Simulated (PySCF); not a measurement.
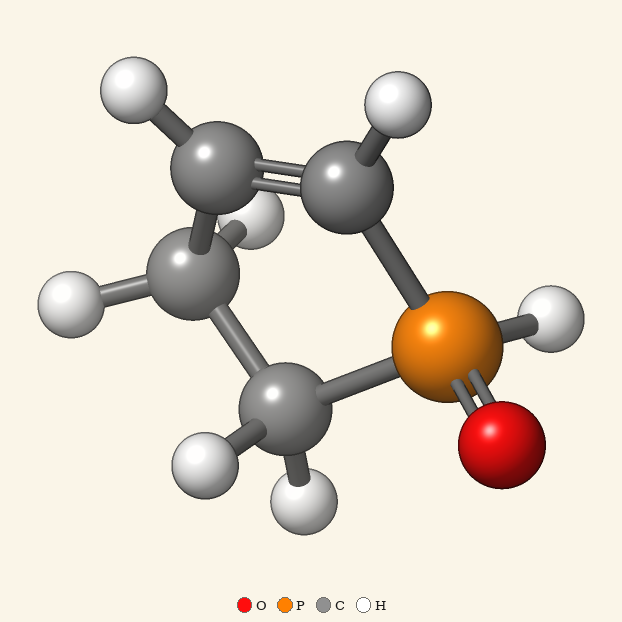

Geometry: a distorted geometry made from a computed GFN2-xTB structure, not a minimum. Level of theory: ωB97X-D/def2-SVPD, gas phase (PySCF 2.14.0). Excitations: vertical, linear response.

Predict the main results.

The species is C4H7OP (`O=[P@@H]1C=CCC1`).
- dipole moment: 5.04 D
- HOMO energy (Kohn–Sham orbital): −9.49 eV
- LUMO energy (Kohn–Sham orbital): 0.67 eV
- HOMO–LUMO gap: 10.16 eV
- mean static polarisability: 71.0 bohr³
- lowest vertical singlet excitation: 5.61 eV
- its oscillator strength: 0.007
- brightest of the 5 lowest singlets: 6.56 eV
- its oscillator strength: 0.17

Run time: the TDDFT wB97X-D/def2-SVPD run behind this (13 atoms in its input) took 54 s (wall time) on one thread (processor not recorded).
